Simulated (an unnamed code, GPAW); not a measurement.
# BN in line between two Rh chains: relaxation, then transmission at several levels, part 3 of 4

Aim: the conductance of BN in line between two Rh chains after relaxation, and whether geometry, basis or functional moves it most.

GPAW 26.7.0 and the unnamed code; unnamed-code plane waves; relaxation of the junction with the lead ends held (the session's first sound run).

So far, transmission at the Fermi level (one spin): step 3 (plane waves, PBE) 1.31.

**4. GPAW, dzp**

Localised orbitals split the wire into layers that couple to their neighbours alone, which is what the Green's function method needs; double zeta with polarisation is the usual level for numbers.

This step: GPAW LCAO, PAW setups; Landauer transmission from Green's functions with principal layers (ASE), zero bias (GPAW 26.7.0).

run.py

```python
import json
import numpy as np
from ase import Atoms
from ase.transport.calculators import TransportCalculator
from gpaw import GPAW, FermiDirac
from gpaw.lcao.tools import get_lcao_hamiltonian
from scipy.linalg import eigh

# The junction with lead layers at both ends, along the third cell vector
device = Atoms(
    ['Rh', 'Rh', 'Rh', 'Rh', 'Rh', 'Rh', 'Rh', 'Rh', 'B', 'N', 'Rh', 'Rh', 'Rh', 'Rh', 'Rh', 'Rh', 'Rh', 'Rh'],
    positions=[
        [4.50000, 4.50000, 1.15000],
        [4.50000, 4.50000, 3.45000],
        [4.50000, 4.50000, 5.75000],
        [4.50000, 4.50000, 8.05000],
        [4.50000, 4.50000, 10.35000],
        [4.50000, 4.50000, 12.65000],
        [4.60416, 4.25866, 14.92431],
        [4.22737, 5.26944, 17.07334],
        [4.47588, 4.62082, 18.92190],
        [4.52741, 4.49374, 20.25373],
        [4.52459, 4.48248, 22.13899],
        [4.55599, 4.49576, 24.37212],
        [4.50000, 4.50000, 26.77500],
        [4.50000, 4.50000, 29.07500],
        [4.50000, 4.50000, 31.37500],
        [4.50000, 4.50000, 33.67500],
        [4.50000, 4.50000, 35.97500],
        [4.50000, 4.50000, 38.27500]],
    cell=[[9.0, 0.0, 0.0], [0.0, 9.0, 0.0], [0.0, 0.0, 39.425]],
    pbc=True)

# One principal layer of the lead: the first 5 atoms of the device
lead = Atoms(
    ['Rh', 'Rh', 'Rh', 'Rh', 'Rh'],
    positions=[
        [4.50000, 4.50000, 1.15000],
        [4.50000, 4.50000, 3.45000],
        [4.50000, 4.50000, 5.75000],
        [4.50000, 4.50000, 8.05000],
        [4.50000, 4.50000, 10.35000]],
    cell=[[9.0, 0.0, 0.0], [0.0, 9.0, 0.0], [0.0, 0.0, 11.5]],
    pbc=True)

settings = dict(mode='lcao', basis='dzp', xc='PBE', h=0.18,
                occupations=FermiDirac(0.1), maxiter=250,
                mixer=dict(beta=0.1, nmaxold=8, weight=100.0),
                convergence=dict(density=0.0001))
energies = np.arange(-2, 2 + 1e-9, 0.025)
eta = 0.0001
n1, n2 = 1, 1
# k and -k transmit alike, so half of the mesh across the current serves
mesh = [(i, j) for i in range(n1) for j in range(n2) if (i, j) <= (-i % n1, -j % n2)]
weights = np.array([1 if (i, j) == (-i % n1, -j % n2) else 2 for i, j in mesh]) / (n1 * n2)


def ground_state(atoms, size, txt):
    atoms.calc = GPAW(kpts={'size': size, 'gamma': True}, symmetry={'tolerance': 1e-3}, txt=txt, **settings)
    atoms.get_potential_energy()
    return atoms.calc.get_fermi_level()


def blocks(atoms, fermi, points, nz, cells):
    """H - E_F S and S between cell 0 and the cells above it, at each point across the current."""
    kz = np.arange(nz) / nz
    calc = atoms.calc.fixed_density(kpts=[(*k, z) for k in points for z in kz], symmetry='off', txt=None)
    H, S = get_lcao_hamiltonian(calc)
    H = (H - fermi * S).reshape(len(H), len(points), nz, *S.shape[1:])
    S = S.reshape(H.shape[1:])
    phases = [np.exp(-2j * np.pi * kz * R) / nz for R in cells]
    return [(np.einsum('skzij,z->ksij', H, p), np.einsum('kzij,z->kij', S, p)) for p in phases]


def pair(a, b):
    return np.block([[a, b], [b.T.conj(), a]])


def count_channels(h, s, cells, nk=240):
    """Half the number of times that the lead's bands cross each energy, unfolded to its shortest repeat."""
    b = len(h) // cells
    bands = []
    for k in (np.arange(nk + 1) + 0.5) / nk:
        hk, sk = h[:b, :b].copy(), s[:b, :b].copy()
        for R in range(1, cells):
            phase, block = np.exp(2j * np.pi * k * R), slice(R * b, (R + 1) * b)
            hk += h[:b, block] * phase + (h[:b, block] * phase).T.conj()
            sk += s[:b, block] * phase + (s[:b, block] * phase).T.conj()
        w, u = eigh(sk)
        x = u[:, w > 1e-5] / w[w > 1e-5]**0.5  # drop near-dependent combinations
        bands.append(np.r_[eigh(x.T.conj() @ hk @ x, eigvals_only=True), [1e9] * (w <= 1e-5).sum()])
    below = np.array(bands)[:, :, None] < energies
    return (below[1:] != below[:-1]).sum((0, 1)) / 2


fermi_lead = ground_state(lead, (1, 1, 10), 'lead.txt')
fermi_device = ground_state(device, (1, 1, 2), 'device.txt')
T, channels, eigen, tail, misfit, shifts = [], [], [], 0.0, 0.0, []
for first in range(0, len(mesh), 342):
    points = [(i / n1, j / n2) for i, j in mesh[first:first + 342]]
    (H0k, S0k), (H1k, S1k), (H2k, _) = blocks(lead, fermi_lead, points, 5, range(3))
    [(Hk, Sk)] = blocks(device, fermi_device, points, 2, [0])
    tail = max(tail, abs(H2k).max())
    for H0, S0, H1, S1, H, S in zip(H0k, S0k, H1k, S1k, Hk, Sk):
        n = len(S0)
        # Shift the lead onto the potential of the device's first layer
        shift = ((H[:, 0, 0] - H0[:, 0, 0]) / S0[0, 0]).real.mean()
        shifts.append(shift)
        misfit = max(misfit, abs(H[:, :n, :n] - H0 - shift * S0).max())
        Tk, Ck, Ek = [], [], []
        for s in range(len(H)):
            t = s % len(H0)  # a lead without moments serves both spins
            h1, s1 = pair(H0[t] + shift * S0, H1[t] + shift * S1), pair(S0, S1)
            leads = dict(h1=h1, s1=s1, energies=energies, eta=eta, eta1=eta, eta2=eta)
            calc = TransportCalculator(h=H[s], s=S, eigenchannels=3, **leads)
            Tk.append(calc.get_transmission())
            Ek.append(np.sort(calc.eigenchannels_ne, axis=0)[::-1])
            Ck.append(count_channels(h1, s1, 10))
        T.append(Tk)
        channels.append(Ck)
        eigen.append(Ek)
T, channels = np.array(T), np.array(channels)
mean, open_channels = np.einsum('kse,k->se', T, weights), np.einsum('kse,k->se', channels, weights)

print(f'basis functions: device {len(S)}, principal layer {n}')
print(f'Fermi level: lead {fermi_lead:.4f} eV, device {fermi_device:.4f} eV; lead shifted by {np.mean(shifts):.4f} eV')
print(f'largest coupling past the next layer {tail:.2e} eV, largest misfit of the first layer {misfit:.3f} eV')
print('  E-E_F (eV)   ' + 'T (one spin)  channels')
for e, t, c in zip(energies, mean.T, open_channels.T):
    print(f'{e:10.3f}  ', *[f'{x:11.4e}' for x in t], *[f'{x:9.4f}' for x in c])

kT = 8.617333e-5 * 300
fine = np.linspace(energies[0], energies[-1], 4001)
both = np.exp(np.interp(fine, energies, np.log(np.maximum(mean.sum(0) * 2 / len(mean), 1e-30))))
fermi = lambda mu: 1 / (1 + np.exp(np.clip((fine - mu) / kT, -200, 200)))
slope = fermi(0) * (1 - fermi(0)) / kT
G = np.trapezoid(both * slope, fine) / 2
seebeck = -np.trapezoid(both * slope * fine, fine) / (2 * G * 300) * 1e6
print(f'conductance at 300 K: {G:.5g} G0 a cell; thermopower {seebeck:.4g} uV/K')
bias = [0.1, 0.2, 0.5, 1.0, 1.5, 2.0]
current = [38.74 * np.trapezoid(both * (fermi(V / 2) - fermi(-V / 2)), fine) for V in bias]
for V, I in zip(bias, current):
    print(f'current from the zero-bias T(E) at {V} V: {I:.5g} uA')
zero = abs(energies).argmin()
json.dump(dict(energies=energies.tolist(), T=mean.tolist(), channels=open_channels.tolist(), G=G, seebeck=seebeck,
               bias=bias, current=current, tail=tail, misfit=misfit, shift=np.mean(shifts), n_device=len(S), n_lead=n,
               fermi=[fermi_lead, fermi_device], energy=device.get_potential_energy(),
               moments=device.get_magnetic_moments().tolist(), mesh=mesh, weights=weights.tolist(),
               T_k=T[:, :, zero].tolist(), eigen=np.array(eigen[0]).tolist()), open('result.json', 'w'))
```

Started as:

```console
$ OMP_NUM_THREADS=1 OPENBLAS_NUM_THREADS=1 python run.py
```

What it wrote:

```text
basis functions: device 458, principal layer 135
Fermi level: lead -3.7261 eV, device -3.7878 eV; lead shifted by -0.0007 eV
largest coupling past the next layer 2.07e-04 eV, largest misfit of the first layer 0.065 eV
  E-E_F (eV)   T (one spin)  [channel counts left out]
    -2.000    1.3351e+00
    -1.975    1.3247e+00
    -1.950    1.3157e+00
    -1.925    1.3077e+00
    -1.900    1.3007e+00
    -1.875    1.2944e+00
    -1.850    1.2884e+00
    -1.825    1.2825e+00
    -1.800    1.2765e+00
    -1.775    1.2700e+00
    -1.750    1.2629e+00
    -1.725    1.2549e+00
    -1.700    1.2461e+00
    -1.675    1.2364e+00
    -1.650    1.2259e+00
    -1.625    1.2146e+00
[...]
1.825    6.6741e-02
     1.850    6.6554e-02
     1.875    6.6405e-02
     1.900    6.6294e-02
     1.925    6.6220e-02
     1.950    6.6185e-02
     1.975    6.6189e-02
     2.000    6.6234e-02
conductance at 300 K: 1.3932 G0 a cell; thermopower 10.72 uV/K
current from the zero-bias T(E) at 0.1 V: 10.793 uA
current from the zero-bias T(E) at 0.2 V: 21.442 uA
current from the zero-bias T(E) at 0.5 V: 50.839 uA
current from the zero-bias T(E) at 1.0 V: 93.23 uA
current from the zero-bias T(E) at 1.5 V: 136.43 uA
current from the zero-bias T(E) at 2.0 V: 173.67 uA
```

This step gave:

| Item | Value |
| --- | --- |
| conductance | 1.393 G₀ |
| largest coupling past the next principal layer | 2.07e-4 eV |
| largest misfit of the first principal layer | 0.06519 eV |
| shift that aligns the lead | -6.75e-4 eV |
| basis functions of the junction | 458 |
| basis functions of a principal layer | 135 |
| transmission at the Fermi level (one spin) | 1.377 |

One spin. Transmission, zone mean against energy, zero at the Fermi level:

| energy (eV) | transmission, zone mean |
| --- | --- |
| -2.0000 | 1.34 |
| -1.7500 | 1.26 |
| -1.5000 | 1.15 |
| -1.2500 | 1.07 |
| -1.0000 | 1.35 |
| -0.7500 | 1.65 |
| -0.5000 | 1.27 |
| -0.2500 | 1.29 |
| -0.0500 | 1.61 |
| 0.0000 | 1.38 |
| 0.2500 | 1.06 |
| 0.5000 | 0.862 |
| 0.7500 | 0.590 |
| 1.0000 | 0.254 |
| 1.2500 | 0.0845 |
| 1.5000 | 0.0728 |
| 1.7500 | 0.0675 |
| 2.0000 | 0.0662 |

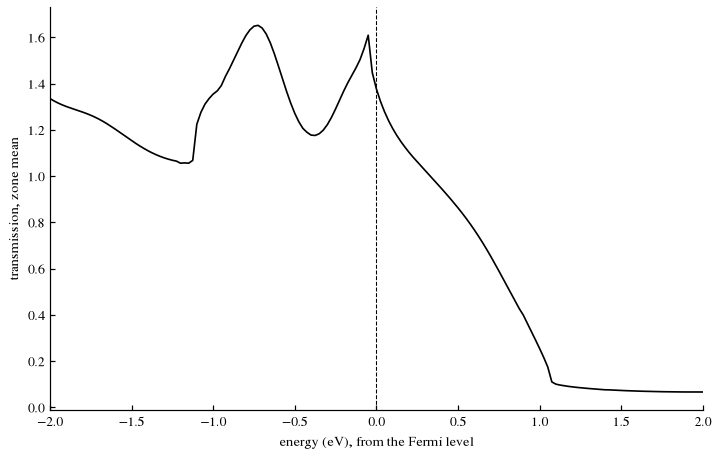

Transmission, zone mean against energy.

Not self-consistent under bias; the bias window is split evenly. The current through one cell, from the zero-bias transmission by bias:

```
bias (V)  current through one cell, from the zero-bias transmission (μA)
   0.100                                                            10.8
   0.200                                                            21.4
   0.500                                                            50.8
   1.000                                                            93.2
   1.500                                                             136
   2.000                                                             174
```

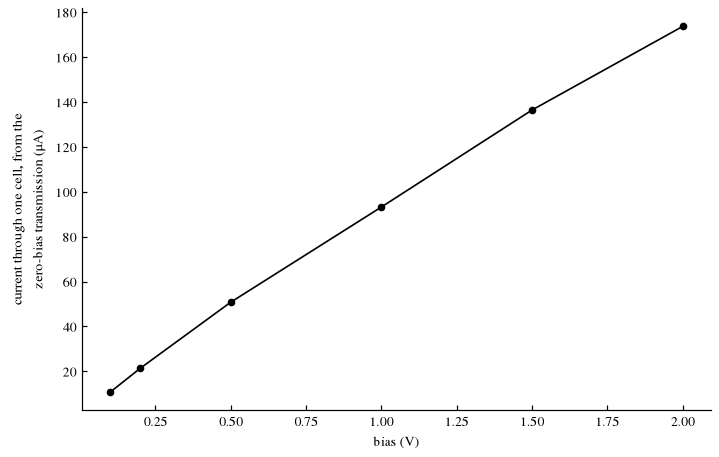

Current through one cell, from the zero-bias transmission, plotted against bias.

Transmission of the three most open eigenchannels against energy, zero at the Fermi level:

| energy (eV) | channel 1 | channel 2 | channel 3 |
| --- | --- | --- | --- |
| -2.0000 | 0.658 | 0.633 | 0.0439 |
| -1.7500 | 0.693 | 0.521 | 0.0490 |
| -1.5000 | 0.638 | 0.455 | 0.0597 |
| -1.2500 | 0.559 | 0.425 | 0.0841 |
| -1.0000 | 0.704 | 0.544 | 0.107 |
| -0.7500 | 0.930 | 0.654 | 0.0635 |
| -0.5000 | 0.699 | 0.513 | 0.0593 |
| -0.2500 | 0.655 | 0.528 | 0.106 |
| 0.0000 | 0.657 | 0.400 | 0.319 |
| 0.2500 | 0.563 | 0.277 | 0.221 |
| 0.5000 | 0.528 | 0.222 | 0.112 |
| 0.7500 | 0.402 | 0.145 | 0.0434 |
| 1.0000 | 0.212 | 0.0353 | 0.00652 |
| 1.2500 | 0.0845 | 9.0e-8 | 1.2e-12 |
| 1.5000 | 0.0728 | 9.2e-8 | 0 |
| 1.7500 | 0.0675 | 9.4e-8 | 0 |
| 2.0000 | 0.0662 | 9.6e-8 | 0 |

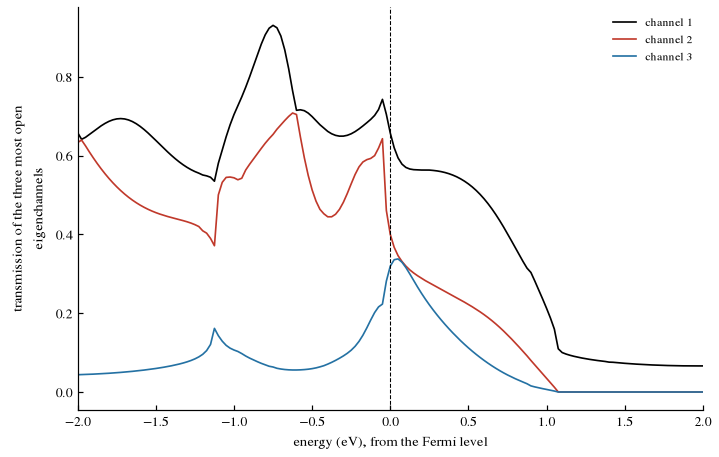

Transmission of the three most open eigenchannels, plotted against energy.

At the Fermi level T is 1.38 against 1.31 in plane waves. Couplings past the next layer reach 2.1e-4 eV, small enough to drop; the matrix elements of the cell's first layer differ from the bulk lead's by up to 0.065 eV. That layer keeps its own values in the calculation, and only beyond it is the lead taken as perfect. The Fermi levels of lead and junction count from different zeros of potential, one for each periodic cell; with both set to zero, the small remaining shift is what aligns them. By hand: G = 1.393 × 77.48 μS = 108 μS, a resistance of 9.26 kΩ; at 0.1 V a linear junction would pass 10.8 μA, and the integral over the bias window gives 10.8 μA.

**5. Single-zeta polarised basis**

One radial function a shell plus polarisation makes the matrices smaller; the question is what that costs.

run.py, as its differences from that of step 4:

```diff
@@ -45,3 +45,3 @@
 
-settings = dict(mode='lcao', basis='dzp', xc='PBE', h=0.18,
+settings = dict(mode='lcao', basis='szp(dzp)', xc='PBE', h=0.18,
                 occupations=FermiDirac(0.1), maxiter=250,
```

What it wrote:

```text
basis functions: device 258, principal layer 75
Fermi level: lead -3.6284 eV, device -3.7423 eV; lead shifted by 0.0002 eV
largest coupling past the next layer 2.08e-04 eV, largest misfit of the first layer 0.062 eV
  E-E_F (eV)   T (one spin)  [channel counts left out]
    -2.000    1.3594e+00
    -1.975    1.3491e+00
    -1.950    1.3402e+00
[...]
1.975    6.2484e-02
     2.000    6.2538e-02
conductance at 300 K: 1.4371 G0 a cell; thermopower 10.03 uV/K
current from the zero-bias T(E) at 0.1 V: 11.105 uA
current from the zero-bias T(E) at 0.2 V: 21.959 uA
current from the zero-bias T(E) at 0.5 V: 51.407 uA
current from the zero-bias T(E) at 1.0 V: 92.956 uA
current from the zero-bias T(E) at 1.5 V: 134.86 uA
current from the zero-bias T(E) at 2.0 V: 171.74 uA
```

This step gave:

| Quantity | Value |
| --- | --- |
| conductance | 1.437 G₀ |
| largest coupling past the next principal layer | 2.08e-4 eV |
| largest misfit of the first principal layer | 0.06162 eV |
| shift that aligns the lead | 1.78e-4 eV |
| basis functions of the junction | 258 |
| basis functions of a principal layer | 75 |
| transmission at the Fermi level (one spin) | 1.433 |

One spin. The transmission, zone mean by energy, zero at the Fermi level:

| energy (eV) | transmission, zone mean |
| --- | --- |
| -2.0000 | 1.36 |
| -1.7500 | 1.29 |
| -1.5000 | 1.18 |
| -1.2500 | 1.11 |
| -1.0000 | 1.42 |
| -0.7500 | 1.67 |
| -0.5000 | 1.27 |
| -0.2500 | 1.28 |
| -0.0500 | 1.62 |
| 0.0000 | 1.43 |
| 0.2500 | 1.05 |
| 0.5000 | 0.804 |
| 0.7500 | 0.514 |
| 1.0000 | 0.205 |
| 1.2500 | 0.0792 |
| 1.5000 | 0.0686 |
| 1.7500 | 0.0637 |
| 2.0000 | 0.0625 |

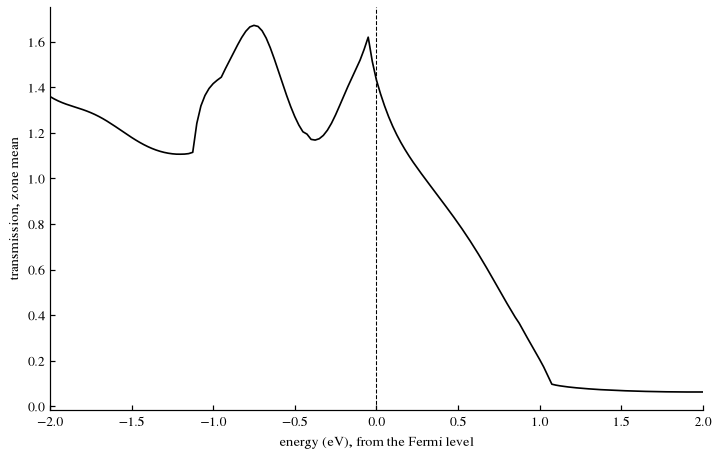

Transmission, zone mean, plotted against energy.

The conductance, 1.44 G₀, lies 3.1 % above that of the dzp run.

**6. Minimal basis**

The minimal basis is the cheapest rung: no second zeta and no polarisation.

run.py, as its differences from that of step 5:

```diff
@@ -45,3 +45,3 @@
 
-settings = dict(mode='lcao', basis='szp(dzp)', xc='PBE', h=0.18,
+settings = dict(mode='lcao', basis='sz(dzp)', xc='PBE', h=0.18,
                 occupations=FermiDirac(0.1), maxiter=250,
```

What it wrote:

```text
basis functions: device 200, principal layer 60
Fermi level: lead -3.6411 eV, device -3.7612 eV; lead shifted by -0.0002 eV
largest coupling past the next layer 2.07e-04 eV, largest misfit of the first layer 0.045 eV
  E-E_F (eV)   T (one spin)  [channel counts left out]
    -2.000    1.2254e+00
    -1.975    1.2187e+00
    -1.950    1.2134e+00
[...]
1.975    6.5609e-02
     2.000    6.5836e-02
conductance at 300 K: 1.4797 G0 a cell; thermopower 9.812 uV/K
current from the zero-bias T(E) at 0.1 V: 11.429 uA
current from the zero-bias T(E) at 0.2 V: 22.585 uA
current from the zero-bias T(E) at 0.5 V: 53.007 uA
current from the zero-bias T(E) at 1.0 V: 97.014 uA
current from the zero-bias T(E) at 1.5 V: 141.61 uA
current from the zero-bias T(E) at 2.0 V: 178.92 uA
```

This step gave:

| Item | Value |
| --- | --- |
| conductance | 1.480 G₀ |
| largest coupling past the next principal layer | 2.07e-4 eV |
| largest misfit of the first principal layer | 0.04458 eV |
| shift that aligns the lead | -1.81e-4 eV |
| basis functions of the junction | 200 |
| basis functions of a principal layer | 60 |
| transmission at the Fermi level (one spin) | 1.476 |

The conductance, 1.48 G₀, lies 6.2 % above that of the dzp run.

**7. LDA in the dzp basis: xc = "LDA"**

Back in the dzp basis, the functional changes from PBE to LDA, to set the spread between functionals beside that between bases.

run.py, as its differences from that of step 6:

```diff
@@ -45,3 +45,3 @@
 
-settings = dict(mode='lcao', basis='sz(dzp)', xc='PBE', h=0.18,
+settings = dict(mode='lcao', basis='dzp', xc='LDA', h=0.18,
                 occupations=FermiDirac(0.1), maxiter=250,
```

What it wrote:

```text
basis functions: device 458, principal layer 135
Fermi level: lead -4.0647 eV, device -4.1210 eV; lead shifted by -0.0006 eV
largest coupling past the next layer 2.18e-04 eV, largest misfit of the first layer 0.065 eV
  E-E_F (eV)   T (one spin)  [channel counts left out]
    -2.000    1.2960e+00
    -1.975    1.2863e+00
    -1.950    1.2778e+00
[...]
1.975    5.8820e-02
     2.000    5.8851e-02
conductance at 300 K: 1.4133 G0 a cell; thermopower 11.57 uV/K
current from the zero-bias T(E) at 0.1 V: 10.927 uA
current from the zero-bias T(E) at 0.2 V: 21.645 uA
current from the zero-bias T(E) at 0.5 V: 51.161 uA
current from the zero-bias T(E) at 1.0 V: 94.027 uA
current from the zero-bias T(E) at 1.5 V: 137.92 uA
current from the zero-bias T(E) at 2.0 V: 174.78 uA
```

This step gave:

| Item | Value |
| --- | --- |
| conductance | 1.413 G₀ |
| largest coupling past the next principal layer | 2.18e-4 eV |
| largest misfit of the first principal layer | 0.06543 eV |
| shift that aligns the lead | -5.72e-4 eV |
| basis functions of the junction | 458 |
| basis functions of a principal layer | 135 |
| transmission at the Fermi level (one spin) | 1.397 |

One spin. Transmission, zone mean against energy, zero at the Fermi level:

```
energy (eV)  transmission, zone mean
    -2.0000                     1.30
    -1.7500                     1.23
    -1.5000                     1.12
    -1.2500                     1.05
    -1.0000                     1.31
    -0.7500                     1.65
    -0.7000                     1.67
    -0.5000                     1.33
    -0.2500                     1.31
    -0.0500                     1.61
     0.0000                     1.40
     0.2500                     1.05
     0.5000                    0.848
     0.7500                    0.587
     1.0000                    0.259
     1.2500                   0.0747
     1.5000                   0.0647
     1.7500                   0.0601
     2.0000                   0.0589
```

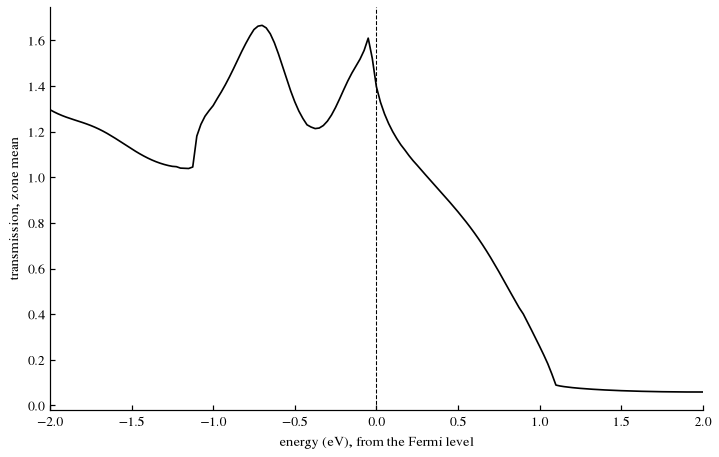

Transmission, zone mean against energy.

The conductance, 1.41 G₀, lies 1.4 % above that of the dzp run.

[end of part 3 of 4]

[Logs are printed without paths, hosts, clocks, repeated set-up lines and the standing remarks that a program may print on its own settings, such as how far it seeks lower states.]

[Hosts, paths, dates, database ids (printed as entryN), source tags and the programs' standing remarks are cut or masked in the printed files.]
